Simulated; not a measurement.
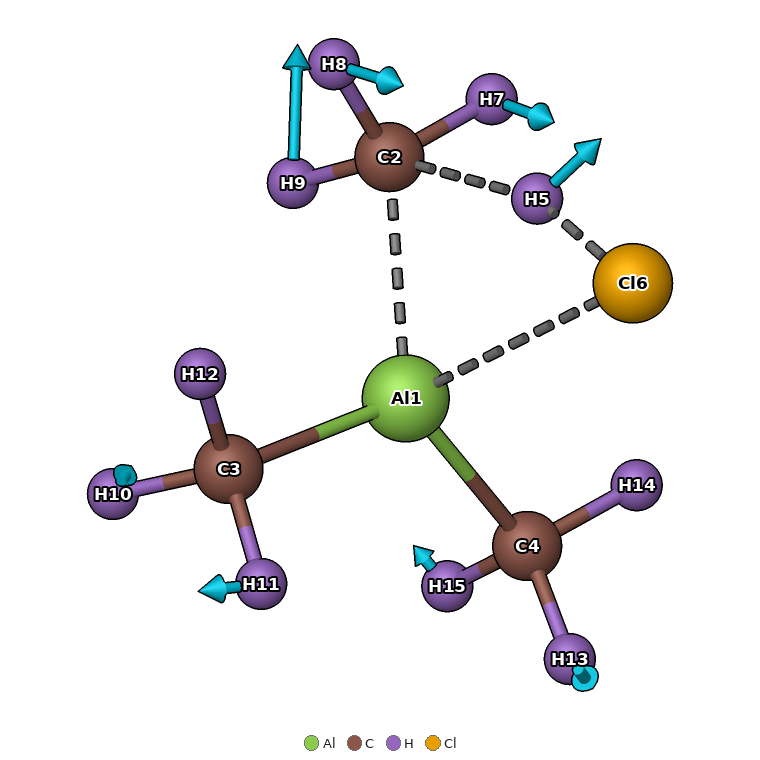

The arrows show one normal mode. Broken sticks mark bonds that form or break. Harmonic vibrations computed with RKS PBE0-D4/def2-TZVP at a stationary point of the same level. It is a saddle point of order 1.

At what wavenumber does it lie?

382 cm⁻¹; it is mode 10 of 39 counted from the lowest.

Timing: the PBE0-D4/def2-TZVP vibrational analysis behind this (15 atoms in its input) took 2.8 min (wall time) on 8 threads of Arm Neoverse V1. The host was shared, and the program was a development build.
